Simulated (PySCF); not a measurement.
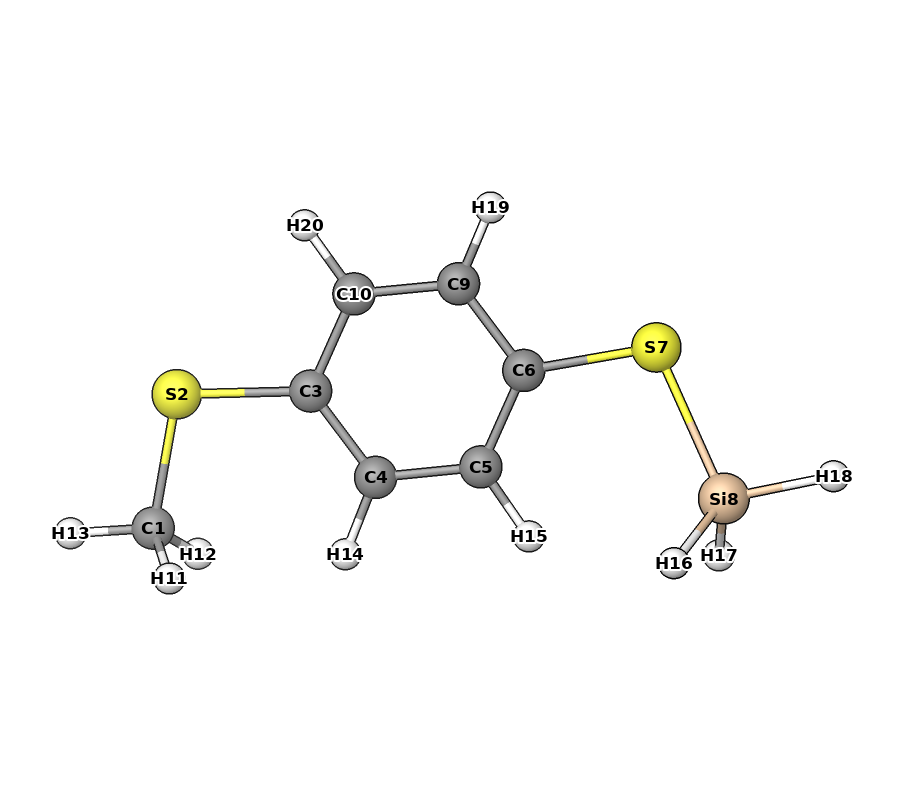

Atoms carry their numbers in the input. The geometry was computed by an optimisation with PBE0-D3(BJ)/def2-SVP. No frequency run is at hand to confirm it as a minimum.

What are the angles S2–C1–H11, S2–C1–H13, S2–C3–C4, S2–C3–C10, C3–C10–C9, C3–C10–H20, C4–C5–H15, C5–C6–S7, C6–C5–H15, C6–C9–H19, S7–C6–C9, C9–C10–H20?

```
     angle  degrees
 S2–C1–H11    111.9
 S2–C1–H13    105.7
  S2–C3–C4    124.8
 S2–C3–C10    116.8
 C3–C10–C9    121.0
C3–C10–H20    119.6
 C4–C5–H15    118.0
  C5–C6–S7    125.1
 C6–C5–H15    120.9
 C6–C9–H19    119.7
  S7–C6–C9    116.4
C9–C10–H20    119.4
```

Run time: the PBE0-D3(BJ)/def2-SVP geometry optimisation behind this (20 atoms in its input) needed 2.5 min (wall time) on one thread (processor not recorded).
